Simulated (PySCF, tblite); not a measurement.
# C4H4O2: Lewis adducts, NMR shifts, part 2 of 4

tblite 0.8.0 and PySCF 2.14.0. Atoms count from 0. The steps go on from the part before.

## (9) Infrared spectrum with GFN2-xTB

Job settings and geometry (Å):

```
{"job": {"kind": "ir", "xc": "GFN2-xTB", "basis": "xTB"}, "charge": -1, "multiplicity": 1}
C     -1.901569     1.433008    -0.186069
C     -1.220952     0.516941     0.189495
C     -0.381830    -0.569115     0.587735
C      1.053102    -0.583512    -0.154121
O      1.740944    -1.624532     0.108158
O      1.709476     0.679307     0.256886
H     -2.473812     2.249154    -0.516438
H     -0.181467    -0.528214     1.661688
H     -0.851942    -1.527289     0.348945
H      2.396458     0.371855     0.859229
H      0.820394    -0.388629    -1.248272
```

Standard output:

```text
mode    cm-1     km/mol
  1      62.1      2.78
  2     132.4      1.77
  3     226.8     84.65
  4     290.6      1.07
  5     306.4      3.58
  6     416.5      5.39
  7     444.0      3.14
  8     536.4      4.89
  9     582.6     73.60
 10     602.6     16.49
 11     744.1    162.42
 12     824.9    308.68
 13     930.8    123.18
 14    1030.2     16.64
 15    1101.7      5.47
 16    1138.4     24.80
 17    1208.1     11.39
 18    1284.2    114.61
 19    1327.1     41.18
 20    1402.7    581.27
 21    1441.8      1.80
 22    2258.5    181.55
 23    2400.1    416.80
 24    2931.9     84.61
 25    2948.1     74.03
 26    3366.2      5.53
 27    3550.7      6.50
ZPE 200.314  H(298)-E 221.479  G(298)-E 120.333 kJ/mol  S 339.25 J/(mol K)
```

The strongest bands and the atoms that carry them (share of the mass-weighted mode):

| cm⁻¹ | km/mol | atoms |
| --- | --- | --- |
| 227 | 84.7 | H9 89 % |
| 744 | 162.4 | O5 32 %, C3 29 %, H8 15 %, C2 14 % |
| 825 | 308.7 | C3 50 %, C2 29 % |
| 931 | 123.2 | C3 29 %, C2 25 %, H7 16 %, H8 13 % |
| 1284 | 114.6 | H10 80 % |
| 1403 | 581.3 | C3 50 %, O4 19 %, H10 18 % |
| 2258 | 181.6 | C1 59 %, C0 31 % |
| 2400 | 416.8 | H10 94 % |

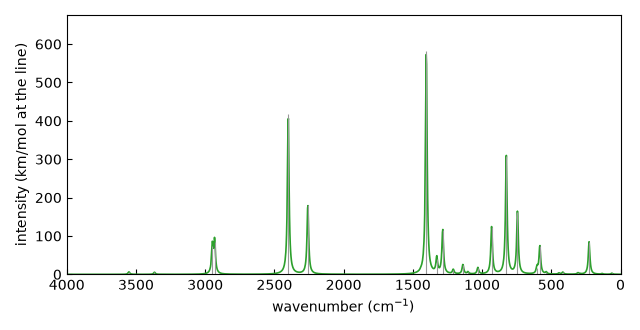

The infrared spectrum from these modes, unscaled. Lines are broadened to a width of 14 cm⁻¹ (Lorentzian).

## (10) Geometry optimisation at PBE0-D3(BJ)/ma-def2-SVP

This step treats C4H5O2−, `C#CC[C@H]([O-])O`.

Settings changed since step 9:

```diff
@@ -1,2 +1,2 @@
-{"job": {"kind": "ir", "xc": "GFN2-xTB", "basis": "xTB"}, "charge": -1, "multiplicity": 1}
+{"job": {"xc": "PBE0", "basis": "ma-def2-SVP", "d3": "d3bj", "grid": 1, "kind": "geom"}, "charge": -1, "multiplicity": 1}
 C     -1.901569     1.433008    -0.186069
```

Standard output:

```text
step   0  E = -305.27355928  max force = 0.018394
step   1  E = -305.27585509  max force = 0.004511
step   2  E = -305.27613197  max force = 0.002234
step   3  E = -305.27618670  max force = 0.000755
step   4  E = -305.27619749  max force = 0.000478
step   5  E = -305.27620808  max force = 0.000493
step   6  E = -305.27620921  max force = 0.000423
optimisation converged
```

Wall time 35 s (1 thread of Arm Neoverse V1, shared host); peak memory 0.54 GiB.

The steps of the relaxation:

| step | energy from step 0 (eV) | largest force component (eV/Å) |
| --- | --- | --- |
| 0 | 0.0000 | 0.9459 |
| 1 | -0.0625 | 0.2320 |
| 2 | -0.0700 | 0.1149 |
| 3 | -0.0715 | 0.0388 |
| 4 | -0.0718 | 0.0246 |
| 5 | -0.0721 | 0.0254 |
| 6 | -0.0721 | 0.0218 |

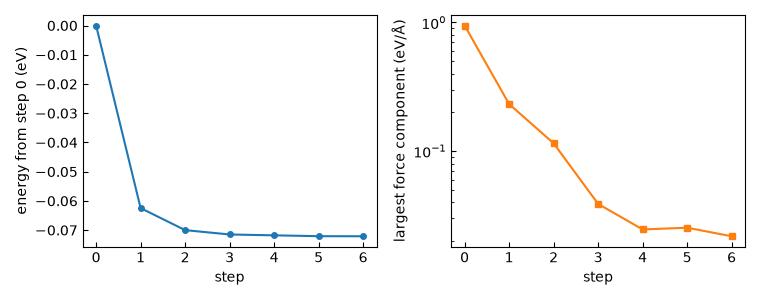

Energy and force, step by step.

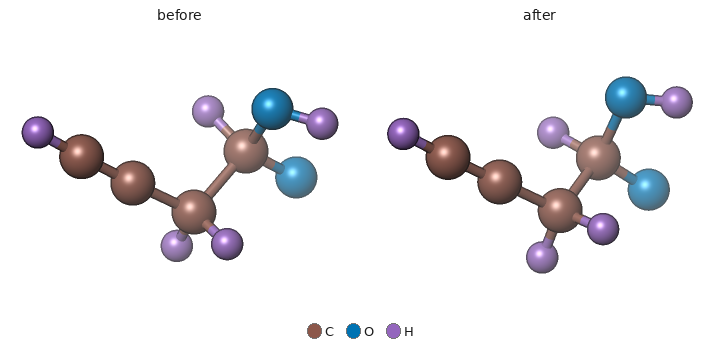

The geometry before (left) and after (right).

Distances of close pairs at the start and the end, largest changes first:

| bond | before (Å) | after (Å) | change (Å) |
| --- | --- | --- | --- |
| C2–C3 | 1.615 | 1.584 | -0.031 |
| C0–H6 | 1.050 | 1.073 | +0.023 |
| C3–O4 | 1.275 | 1.296 | +0.021 |
| C1–C2 | 1.429 | 1.449 | +0.020 |
| C0–C1 | 1.201 | 1.218 | +0.017 |
| C3–O5 | 1.481 | 1.472 | -0.010 |
| C2–H7 | 1.093 | 1.103 | +0.010 |
| C2–H8 | 1.094 | 1.103 | +0.009 |

The end geometry stands in the next job.

| at the end point | value |
| --- | --- |
| point group (found at 0.08 Å tolerance) | C1 |
| rotational constants (GHz, main isotopes) | 8.672, 2.120, 1.809 |

## (11) Harmonic vibrations (C₄H₅O₂−): PBE0-D3(BJ)/ma-def2-SVP

Job settings and geometry (Å):

```
{"job": {"xc": "PBE0", "basis": "ma-def2-SVP", "d3": "d3bj", "grid": 2, "kind": "hessian"}, "charge": -1, "multiplicity": 1}
C     -1.844130     1.661567     0.072922
C     -1.132930     0.727966     0.399981
C     -0.295681    -0.402117     0.748970
C      0.886436    -0.758096    -0.243669
O      1.525014    -1.828183     0.112768
O      1.756353     0.428839    -0.269102
H     -2.440495     2.499762    -0.232102
H      0.176813    -0.245725     1.733027
H     -0.915949    -1.311156     0.817180
H      2.569026     0.017894     0.052399
H      0.424179    -0.772198    -1.277275
```

Standard output:

```text
coarse grid: 9616 points
cycle   1  E = -304.9942231905  dE =  7.208e-01  |g| = 1.014e+00  |ddm| = 4.551e+00
cycle   2  E = -302.1245599536  dE =  2.870e+00  |g| = 2.879e+00  |ddm| = 1.178e+03
cycle   3  E = -305.0938714366  dE = -2.969e+00  |g| = 7.033e-01  |ddm| = 1.177e+03
cycle   4  E = -305.2099534080  dE = -1.161e-01  |g| = 1.927e-01  |ddm| = 1.555e+00
cycle   5  E = -305.2148034070  dE = -4.850e-03  |g| = 1.268e-01  |ddm| = 7.085e-01
cycle   6  E = -305.2182130194  dE = -3.410e-03  |g| = 5.132e-02  |ddm| = 1.969e-01
cycle   7  E = -305.2188080210  dE = -5.950e-04  |g| = 1.870e-02  |ddm| = 7.611e-02
cycle   8  E = -305.2188822032  dE = -7.418e-05  |g| = 2.918e-03  |ddm| = 4.432e-02
cycle   9  E = -305.2188841863  dE = -1.983e-06  |g| = 8.999e-04  |ddm| = 9.528e-03
final grid: 94112 points
cycle  10  E = -305.2762363656  dE = -1.481e-05  |g| = 1.125e-02  |ddm| = 1.136e-01
cycle  11  E = -305.2761977334  dE =  3.863e-05  |g| = 1.808e-02  |ddm| = 5.738e-02
cycle  12  E = -305.2762610161  dE = -6.328e-05  |g| = 2.039e-03  |ddm| = 3.873e-02
cycle  13  E = -305.2762619097  dE = -8.937e-07  |g| = 3.768e-04  |ddm| = 4.293e-03
cycle  14  E = -305.2762619364  dE = -2.672e-08  |g| = 1.581e-04  |ddm| = 9.392e-04
cycle  15  E = -305.2762619418  dE = -5.368e-09  |g| = 6.895e-05  |ddm| = 4.139e-04
cycle  16  E = -305.2762619429  dE = -1.106e-09  |g| = 1.666e-05  |ddm| = 1.289e-04
cycle  17  E = -305.2762619430  dE = -6.185e-11  |g| = 4.328e-06  |ddm| = 4.439e-05
converged SCF energy = -305.2762619430

mode    cm-1
  1      93.1
  2     148.0
  3     279.1
  4     351.5
  5     377.1
  6     430.6
  7     526.8
  8     557.1
  9     598.1
 10     629.5
 11     769.3
 12     915.3
 13     979.7
 14     989.6
 15    1153.6
 16    1180.6
 17    1207.9
 18    1302.4
 19    1320.9
 20    1402.9
 21    1443.5
 22    2192.3
 23    2716.9
 24    3058.0
 25    3121.2
 26    3485.2
 27    3837.5
ZPE 209.752  H(298)-E 229.689  G(298)-E 130.906 kJ/mol  S 331.32 J/(mol K)
```

Wall time 3.8 min (1 thread of Arm Neoverse V1, shared host); peak memory 1.9 GiB.

Zero-point energy 209.75 kJ/mol (xTB gave 200.31).

## (12) Single point (C4H5O2−): wB97X-D3(BJ)/ma-def2-TZVP

Geometry: PBE0-D3(BJ)/ma-def2-SVP.

Settings changed since step 11:

```diff
@@ -1,2 +1,2 @@
-{"job": {"xc": "PBE0", "basis": "ma-def2-SVP", "d3": "d3bj", "grid": 2, "kind": "hessian"}, "charge": -1, "multiplicity": 1}
+{"job": {"kind": "sp", "xc": "wB97X", "basis": "ma-def2-TZVP", "d3": "d3bj", "grid": 2}, "charge": -1, "multiplicity": 1}
 C     -1.844130     1.661567     0.072922
```

Standard output:

```text
coarse grid: 9616 points
cycle   1  E = -305.8170643235  dE =  8.618e-01  |g| = 1.090e+00  |ddm| = 2.853e+00
cycle   2  E = -305.7058699946  dE =  1.112e-01  |g| = 1.405e+00  |ddm| = 3.244e+01
cycle   3  E = -306.0513967947  dE = -3.455e-01  |g| = 1.417e-01  |ddm| = 3.043e+01
cycle   4  E = -306.0543623144  dE = -2.966e-03  |g| = 7.576e-02  |ddm| = 3.971e-01
cycle   5  E = -306.0553833381  dE = -1.021e-03  |g| = 1.400e-02  |ddm| = 5.395e-01
cycle   6  E = -306.0554304042  dE = -4.707e-05  |g| = 3.757e-03  |ddm| = 1.871e-01
cycle   7  E = -306.0554349944  dE = -4.590e-06  |g| = 1.427e-03  |ddm| = 5.808e-02
final grid: 94112 points
cycle   8  E = -306.0499339440  dE = -4.506e-05  |g| = 5.524e-03  |ddm| = 1.397e-01
cycle   9  E = -306.0499334379  dE =  5.060e-07  |g| = 5.828e-03  |ddm| = 1.434e-02
cycle  10  E = -306.0499389475  dE = -5.510e-06  |g| = 4.318e-04  |ddm| = 1.272e-02
cycle  11  E = -306.0499389930  dE = -4.550e-08  |g| = 2.612e-04  |ddm| = 3.917e-03
cycle  12  E = -306.0499390076  dE = -1.455e-08  |g| = 6.930e-05  |ddm| = 1.821e-03
cycle  13  E = -306.0499390096  dE = -2.092e-09  |g| = 2.096e-05  |ddm| = 1.266e-03
converged SCF energy = -306.0499390096
```

Run time: 11 s. Hardware: 1 thread of Arm Neoverse V1, shared host; peak memory 1 GiB.

## (13) Single point (C₄H₅O₂−): wB97X-D3(BJ)/ma-def2-TZVP in dimethylsulfoxide

Geometry: PBE0-D3(BJ)/ma-def2-SVP.

Settings changed since step 12:

```diff
@@ -1,2 +1,2 @@
-{"job": {"kind": "sp", "xc": "wB97X", "basis": "ma-def2-TZVP", "d3": "d3bj", "grid": 2}, "charge": -1, "multiplicity": 1}
+{"job": {"kind": "sp", "xc": "wB97X", "basis": "ma-def2-TZVP", "d3": "d3bj", "grid": 2, "solvent": "dimethylsulfoxide"}, "charge": -1, "multiplicity": 1}
 C     -1.844130     1.661567     0.072922
```

Standard output:

```text
final grid: 94112 points
cycle   1  E = -306.1510236282  dE = -3.709e-03  |g| = 4.881e-02  |ddm| = 1.673e+00
cycle   2  E = -306.1513306093  dE = -3.070e-04  |g| = 4.705e-02  |ddm| = 4.745e-01
cycle   3  E = -306.1517850074  dE = -4.544e-04  |g| = 8.010e-03  |ddm| = 9.529e-02
cycle   4  E = -306.1518196164  dE = -3.461e-05  |g| = 3.543e-03  |ddm| = 1.330e-01
cycle   5  E = -306.1518241094  dE = -4.493e-06  |g| = 1.002e-03  |ddm| = 3.429e-02
cycle   6  E = -306.1518244587  dE = -3.494e-07  |g| = 4.074e-04  |ddm| = 4.410e-03
cycle   7  E = -306.1518245320  dE = -7.332e-08  |g| = 1.389e-04  |ddm| = 2.968e-03
cycle   8  E = -306.1518245439  dE = -1.184e-08  |g| = 5.165e-05  |ddm| = 1.695e-03
cycle   9  E = -306.1518245454  dE = -1.514e-09  |g| = 2.343e-05  |ddm| = 4.119e-04
converged SCF energy = -306.1518245454
```

Wall time 11 s (1 thread of Arm Neoverse V1, shared host); peak memory 1.2 GiB.

## (14) Single point (C4H4O2): wB97X-D3(BJ)/ma-def2-TZVP in dimethylsulfoxide

Geometry: PBE0-D3(BJ)/ma-def2-SVP.

Job settings and geometry (Å):

```
{"job": {"kind": "sp", "xc": "wB97X", "basis": "ma-def2-TZVP", "d3": "d3bj", "grid": 2, "solvent": "dimethylsulfoxide"}, "charge": 0, "multiplicity": 1}
C     -1.833083     1.327058    -0.419989
C     -1.169183     0.472206     0.121510
C     -0.370224    -0.566583     0.756594
C      1.044116    -0.613743     0.208295
O      1.453552    -1.446459    -0.553690
O      1.794042     0.387803     0.677849
H     -2.425909     2.083712    -0.900511
H     -0.324531    -0.390096     1.843645
H     -0.821989    -1.553724     0.582212
H      2.669455     0.313502     0.268719
```

Standard output:

```text
final grid: 88736 points
cycle   1  E = -305.4524963148  dE = -1.281e-03  |g| = 2.837e-02  |ddm| = 4.486e-01
cycle   2  E = -305.4525654149  dE = -6.910e-05  |g| = 2.931e-02  |ddm| = 1.135e-01
cycle   3  E = -305.4527073473  dE = -1.419e-04  |g| = 5.188e-03  |ddm| = 2.181e-02
cycle   4  E = -305.4527164414  dE = -9.094e-06  |g| = 1.890e-03  |ddm| = 2.286e-02
cycle   5  E = -305.4527177940  dE = -1.353e-06  |g| = 7.829e-04  |ddm| = 7.798e-03
cycle   6  E = -305.4527179402  dE = -1.462e-07  |g| = 1.731e-04  |ddm| = 1.463e-03
cycle   7  E = -305.4527179573  dE = -1.707e-08  |g| = 6.218e-05  |ddm| = 7.106e-04
cycle   8  E = -305.4527179595  dE = -2.230e-09  |g| = 2.768e-05  |ddm| = 2.475e-04
converged SCF energy = -305.4527179595
```

Run time: 8.9 s. Hardware: 1 thread of Arm Neoverse V1, shared host; peak memory 1.1 GiB.

## (15) Single point (H−): wB97X-D3(BJ)/aug-cc-pVQZ in dimethylsulfoxide

Geometry: atom.

Job settings and geometry (Å):

```
{"job": {"kind": "sp", "xc": "wB97X", "basis": "aug-cc-pVQZ", "d3": "d3bj", "grid": 2, "solvent": "dimethylsulfoxide"}, "charge": -1, "multiplicity": 1}
H      0.000000     0.000000     0.000000
```

Standard output:

```text
final grid: 5376 points
cycle   1  E = -0.6602126711  dE = -2.508e-02  |g| = 6.479e-02  |ddm| = 5.400e-01
cycle   2  E = -0.6639640341  dE = -3.751e-03  |g| = 2.330e-02  |ddm| = 2.422e-01
cycle   3  E = -0.6646989848  dE = -7.350e-04  |g| = 2.182e-03  |ddm| = 1.383e-01
cycle   4  E = -0.6647073394  dE = -8.355e-06  |g| = 1.108e-04  |ddm| = 1.523e-02
cycle   5  E = -0.6647073437  dE = -4.256e-09  |g| = 1.492e-05  |ddm| = 4.458e-04
converged SCF energy = -0.6647073437
```

Wall time 0.06 s (1 thread of Arm Neoverse V1, shared host).

## (16) Geometry optimisation with GFN2-xTB

This step treats C₄H₅O₃−, `C#CCC([O-])(O)O`.

Job settings and geometry (Å):

```
{"job": {"kind": "relax", "xc": "GFN2-xTB", "basis": "xTB"}, "charge": -1, "multiplicity": 1}
C     -1.816800     1.320900    -0.425300
C     -1.179900     0.480900     0.098500
C     -0.352800    -0.574200     0.759800
C      1.041600    -0.599100     0.187700
O      1.450300    -1.450300    -0.542400
O      1.783000     0.386100     0.669100
H     -2.425500     2.089500    -0.911500
H     -0.313100    -0.381100     1.848700
H     -0.813000    -1.560600     0.581000
H      2.660100     0.310800     0.274000
O      1.486700    -1.293100     1.414600
H      1.782400    -1.742500     2.223500
```

Standard output:

```text
step      E/eV     max force
  0    -633.23808   10.990
  1    -634.70709   10.295
  2    -635.95680    6.394
  3    -636.17772    4.577
  4    -636.47125    1.958
  5    -636.66523    2.266
  6    -636.89417    2.711
  7    -637.05919    2.038
  8    -637.30217    1.861
  9    -637.37977    1.434
 10    -637.52834    1.274
 11    -637.65835    1.218
 12    -637.80147    1.420
 13    -637.82732    1.948
 14    -637.85545    0.676
 15    -637.87336    0.334
 16    -637.88193    0.257
 17    -637.89188    0.211
 18    -637.89712    0.256
 19    -637.90207    0.289
 20    -637.90504    0.231
 21    -637.90733    0.164
 22    -637.90888    0.112
 23    -637.91019    0.216
 24    -637.91207    0.273
 25    -637.91489    0.248
 26    -637.91788    0.165
 27    -637.92034    0.144
 28    -637.92238    0.154
 29    -637.92489    0.212
 30    -637.92869    0.222
 31    -637.93341    0.233
 32    -637.93735    0.191
 33    -637.94006    0.135
 34    -637.94192    0.133
 35    -637.94330    0.132
 36    -637.94438    0.082
 37    -637.94500    0.060
 38    -637.94539    0.051
 39    -637.94578    0.071
 40    -637.94620    0.069
 41    -637.94651    0.065
 42    -637.94677    0.048
 43    -637.94696    0.035
 44    -637.94718    0.035
 45    -637.94745    0.057
 46    -637.94777    0.081
 47    -637.94809    0.081
 48    -637.94848    0.061
 49    -637.94895    0.050
 50    -637.94947    0.066
 51    -637.94998    0.079
 52    -637.95045    0.084
 53    -637.95083    0.182
 54    -637.95098    0.160
 55    -637.95173    0.068
 56    -637.95200    0.038
 57    -637.95231    0.044
 58    -637.95245    0.050
 59    -637.95308    0.090
 60    -637.95365    0.113
 61    -637.95436    0.146
 62    -637.95465    0.133
 63    -637.95561    0.148
 64    -637.95632    0.122
 65    -637.95730    0.195
 66    -637.95861    0.131
 67    -637.95874    0.550
 68    -637.96299    0.132
 69    -637.96644    0.170
 70    -637.92434    1.917
 71    -637.97052    0.139
 72    -637.97275    0.125
 73    -637.97663    0.663
 74    -637.97967    0.262
 75    -637.98224    0.213
 76    -637.98824    0.563
 77    -637.99306    0.138
 78    -637.99836    0.312
 79    -637.99684    0.839
 80    -638.00607    0.236
 81    -638.00921    0.358
 82    -638.01142    1.061
 83    -638.02074    0.309
 84    -638.02575    0.232
 85    -638.03866    0.604
 86    -638.04442    0.166
 87    -638.04994    0.203
 88    -638.05286    0.280
 89    -638.05493    0.169
 90    -638.05741    0.195
 91    -638.06067    0.355
 92    -638.06295    0.338
 93    -638.06384    0.191
 94    -638.06502    0.109
 95    -638.06529    0.064
 96    -638.06550    0.049
 97    -638.06595    0.083
 98    -638.06645    0.108
 99    -638.06720    0.094
100    -638.06782    0.048
101    -638.06817    0.049
102    -638.06845    0.084
103    -638.06882    0.103
104    -638.06932    0.114
105    -638.06997    0.086
106    -638.07051    0.061
107    -638.07094    0.038
108    -638.07132    0.039
109    -638.07157    0.057
110    -638.07183    0.058
111    -638.07220    0.048
112    -638.07293    0.112
113    -638.07360    0.110
114    -638.07427    0.086
115    -638.07466    0.055
116    -638.07493    0.047
117    -638.07535    0.046
118    -638.07600    0.051
119    -638.07653    0.046
120    -638.07686    0.055
121    -638.07705    0.080
122    -638.07728    0.083
123    -638.07764    0.098
124    -638.07820    0.099
125    -638.07875    0.118
126    -638.07908    0.111
127    -638.07939    0.054
128    -638.07958    0.053
129    -638.07992    0.044
130    -638.08028    0.058
131    -638.08074    0.063
132    -638.08125    0.043
133    -638.08152    0.065
134    -638.08170    0.031
135    -638.08177    0.027
136    -638.08182    0.022
137    -638.08187    0.021
138    -638.08191    0.017
139    -638.08194    0.012
140    -638.08197    0.021
141    -638.08199    0.010
142    -638.08200    0.007
```

Step by step: (not every step is listed)

| step | energy from step 0 (eV) | largest force (eV/Å) |
| --- | --- | --- |
| 0 | 0.0000 | 10.9899 |
| 1 | -1.4690 | 10.2946 |
| 2 | -2.7187 | 6.3941 |
| 3 | -2.9396 | 4.5771 |
| 4 | -3.2332 | 1.9575 |
| 5 | -3.4271 | 2.2656 |
| 6 | -3.6561 | 2.7114 |
| 7 | -3.8211 | 2.0379 |
| 8 | -4.0641 | 1.8605 |
| 20 | -4.6670 | 0.2313 |
| 32 | -4.6993 | 0.1915 |
| 44 | -4.7091 | 0.0349 |
| 56 | -4.7139 | 0.0381 |
| 68 | -4.7249 | 0.1324 |
| 80 | -4.7680 | 0.2364 |
| 92 | -4.8249 | 0.3377 |
| 104 | -4.8312 | 0.1144 |
| 116 | -4.8369 | 0.0466 |
| 128 | -4.8415 | 0.0526 |
| 137 | -4.8438 | 0.0206 |
| 138 | -4.8438 | 0.0169 |
| 139 | -4.8439 | 0.0121 |
| 140 | -4.8439 | 0.0215 |
| 141 | -4.8439 | 0.0104 |
| 142 | -4.8439 | 0.0073 |

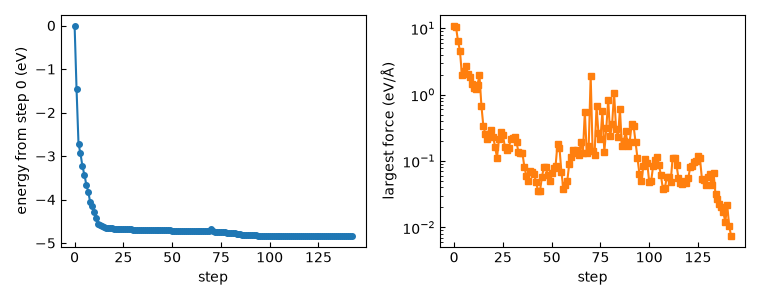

Energy and force, step by step.

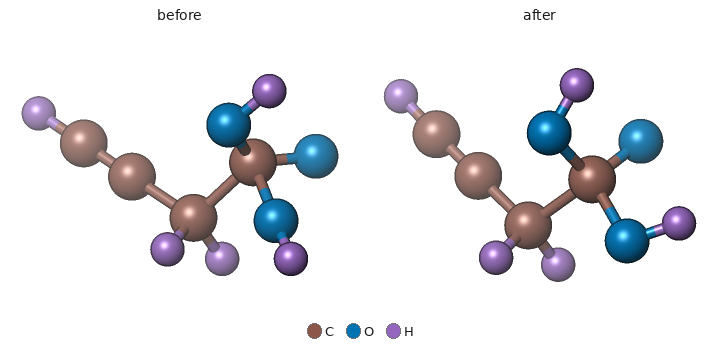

The geometry before (left) and after (right).

Distances of close pairs at the start and the end, largest changes first:

| bond | before (Å) | after (Å) | change (Å) |
| --- | --- | --- | --- |
| C3–O5 | 1.324 | 1.468 | +0.144 |
| C2–C3 | 1.507 | 1.584 | +0.076 |
| C3–O4 | 1.194 | 1.263 | +0.069 |
| C1–C2 | 1.495 | 1.433 | -0.062 |
| C0–H6 | 1.094 | 1.050 | -0.045 |
| C0–C1 | 1.177 | 1.200 | +0.023 |
| C2–H7 | 1.107 | 1.091 | -0.016 |
| C2–H8 | 1.103 | 1.092 | -0.011 |

The next job starts from the end point, and lists it.

## (17) Harmonic vibrations with GFN2-xTB

Job settings and geometry (Å):

```
{"job": {"kind": "ir", "xc": "GFN2-xTB", "basis": "xTB"}, "charge": -1, "multiplicity": 1}
C     -1.645796     1.251640    -0.589909
C     -1.120849     0.409844     0.084807
C     -0.490256    -0.593467     0.889841
C      1.061544    -0.710991     0.596699
O      1.436403    -1.076121    -0.552288
O      1.608018     0.588994     1.004223
H     -2.075647     1.994119    -1.194907
H     -0.586022    -0.354851     1.950203
H     -0.922163    -1.575818     0.686931
H      2.285128     0.765748     0.342923
O      1.490598    -1.637102     1.667316
H      2.262167    -2.074602     1.291902
```

Standard output:

```text
mode    cm-1     km/mol
  1      62.8      0.57
  2     118.4      0.48
  3     172.5     28.74
  4     277.3    119.99
  5     294.7      1.35
  6     304.0     13.55
  7     325.0      3.91
  8     389.6     12.66
  9     475.3      1.32
 10     522.2      5.09
 11     545.2      4.81
 12     602.9     11.29
 13     621.1     52.79
 14     742.3    138.63
 15     832.1    301.98
 16     843.1    350.52
 17     959.6    247.00
 18    1032.5     17.16
 19    1114.3     10.21
 20    1127.1     36.24
 21    1150.8     33.42
 22    1213.7     82.11
 23    1423.4      0.19
 24    1466.6    632.21
 25    2274.1    120.50
 26    2953.3     70.04
 27    2966.3     50.59
 28    3372.8      5.32
 29    3563.5      3.91
 30    3566.9      8.07
ZPE 211.221  H(298)-E 235.495  G(298)-E 127.600 kJ/mol  S 361.88 J/(mol K)
```

Which atoms move in the most intense modes:

| cm⁻¹ | km/mol | atoms |
| --- | --- | --- |
| 277 | 120.0 | H11 53 %, H9 34 % |
| 742 | 138.6 | O5 32 %, C2 22 %, C3 17 %, H8 12 % |
| 832 | 302.0 | C3 48 %, C2 21 % |
| 843 | 350.5 | C3 47 %, C2 14 %, H7 13 % |
| 960 | 247.0 | C3 34 %, C2 25 %, H8 14 %, H7 12 % |
| 1214 | 82.1 | H8 38 %, C2 33 %, H7 23 % |
| 1467 | 632.2 | C3 59 %, O4 28 % |
| 2274 | 120.5 | C1 59 %, C0 31 % |

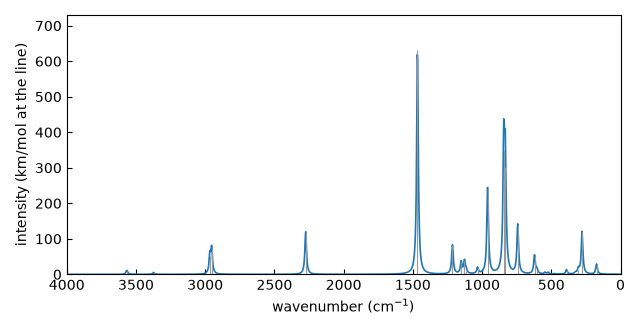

The infrared spectrum from these modes, unscaled. Lines are broadened to a width of 14 cm⁻¹ (Lorentzian).

(Part 2 of 4 ends here.)
